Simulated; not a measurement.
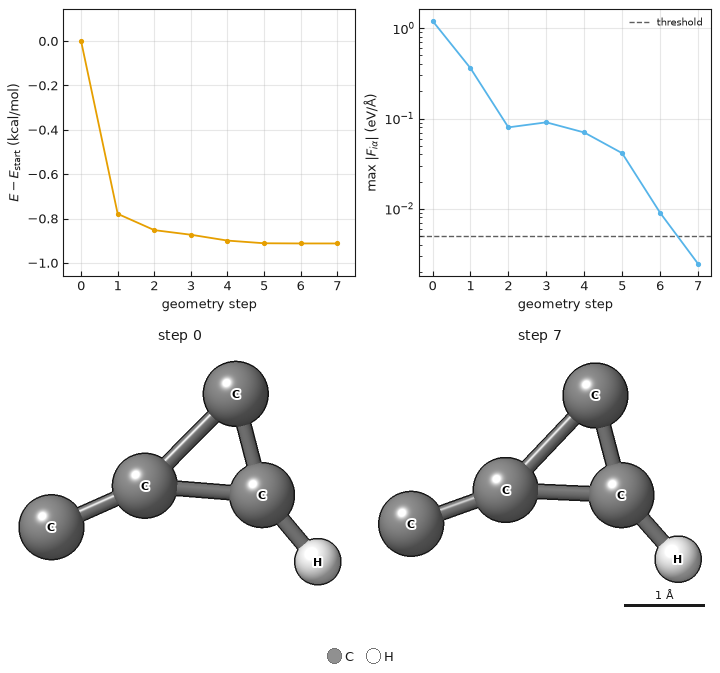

First and last geometry of a relaxation of C₄H (charge −1), with the history of the run. The picture is a ball-and-stick view, seen face on.



All numbers below come from an electronic-structure code, RKS PBE0-D4/def2-TZVPD.

Input
```yaml
crystal:
  periodic: [false, false, false]
  atoms:
    - {symbol: C, position_ang: [-1.046297, 1.230203, 0.713987]}
    - {symbol: C, position_ang: [0.527195, -1.130318, 0.303451]}
    - {symbol: C, position_ang: [-0.102532, -0.009847, 0.238520]}
    - {symbol: C, position_ang: [-0.498257, 1.218890, -0.486787]}
    - {symbol: H, position_ang: [-0.287981, 1.623906, -1.481501]}
basis:
  gaussian: {orbitals: def2-TZVPD}
total_charge: -1
hamiltonian: {xc: pbe0, dispersion: d4}
relax: {f_tol: 0.005, max_steps: 200}
```

Run as
```bash
dft run in.yaml --threads 2 --pin off --events-out ev --progress --plain --max-ram 4352MiB
```

Did the run converge, and what did it change?

It converged. The largest move after the best rigid fit is that of C3, 0.054 Å. By element the largest moves are C 0.054 Å, H 0.032 Å. Some distances before and after: C2–C3 1.287 → 1.265 Å, C3–C4 1.481 → 1.459 Å, C1–C4 1.320 → 1.300 Å, C4–H5 1.094 → 1.078 Å. Bond angles that change, for instance: C2–C3–C4 151.4° → 157.6°, C1–C3–C2 158.7° → 153.2°. After 7 geometry steps the energy has fallen by 0.91 kcal/mol. The largest force component goes from 1.2 to 0.0025 eV/Å. The run took 19 s on 2 threads of Arm Neoverse V2, on a shared host.
